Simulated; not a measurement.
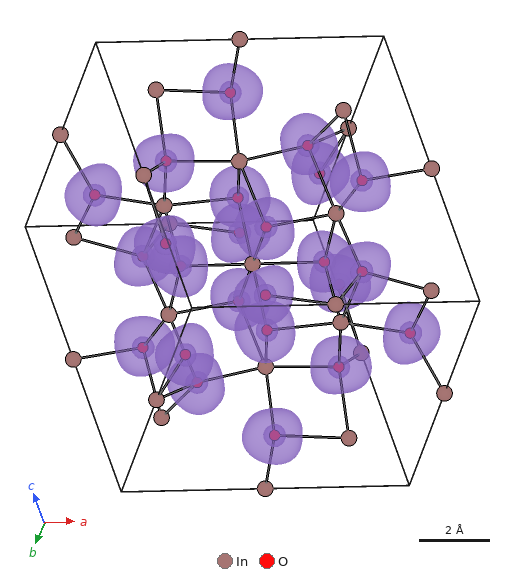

The picture shows: In$_{2}$O$_{3}$. Isosurface of the ELF at 0.65 (purple), seen at an oblique angle. Core shells and regions of very low density are left out. Sticks mark near contacts.

Space group Ia-3; computed pressure about 36 GPa in this cell.

Theory: DFT r2SCAN, scalar-relativistic, plane waves, PAW.

### Identify the bonds, lone pairs and shells in this picture.

The surface consists of 24 regions wrapped around O (the valence shell of each), counted in one cell of 40 atoms. Any copies at cell faces, edges or corners count once. Profiles from the grid: In–O (2.03 Å): the ELF peaks at about 0.85 in the valence shell of O, 0.6 Å from its nucleus, and is about 0.15 at the midpoint; no localised pair shows between them. In–O (2.08 Å): the ELF peaks at about 0.85 in the valence shell of O, 0.6 Å from its nucleus, and is about 0.15 at the midpoint (no localised pair shows between them).

Timing: the r2SCAN relaxation behind this (40 atoms in its input) needed 48 s of wall time on 8 threads of Intel Xeon Platinum 8375C (Ice Lake), with a peak memory of 3.1 GiB. The host was shared, so the time is rough. The program was a development build.
